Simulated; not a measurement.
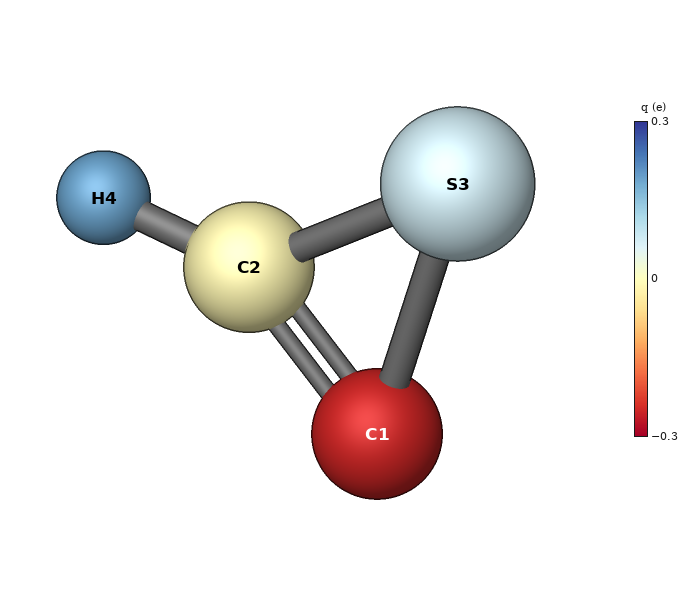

Atoms are coloured by their Mulliken charges. The species is neutral and a spin doublet. Computed geometry: PBE0-D4/def2-TZVP optimisation. No frequency run is at hand to confirm it as a minimum. Properties computed with UKS PBE0-D4/def2-TZVP.

**Which atom carries the highest charge (most positive or least negative)?**

H4 (0.19 e).

**And the lowest?**

C1 (−0.25 e).

Give the Mulliken charges atom by atom.

```tsv
atom	value (e)
C1	−0.25
C2	−0.01
S3	0.08
H4	0.19
```

Mulliken values depend strongly on the basis set and can even reverse the polarity of a bond.

Cost: the PBE0-D4/def2-TZVP relaxation behind this (4 atoms in its input) took 15 s on 2 threads of Arm Neoverse V1. The host was shared, so the time is rough. The program was a development build.
